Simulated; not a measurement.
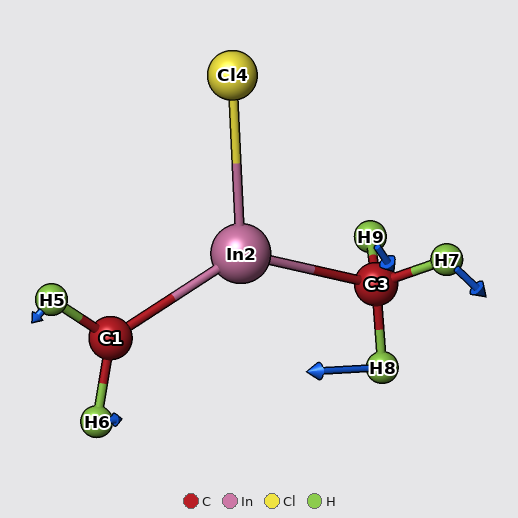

The arrows show one normal mode. Charge 0, doublet. Harmonic vibrations computed with UKS PBE0-D4/def2-TZVP, core potentials on In at a stationary point of the same level.

What kind of motion is it?

Answer. Mostly H–C–In bending.

At what wavenumber does it lie?

Answer. 745 cm⁻¹; it is mode 12 of 21 counted from the lowest.

Cost: the PBE0-D4/def2-TZVP vibrational analysis behind this (9 atoms in its input) needed 2.7 min of wall time on 4 threads of Arm Neoverse V1. The host was shared, so the time is rough. The program was a development build.
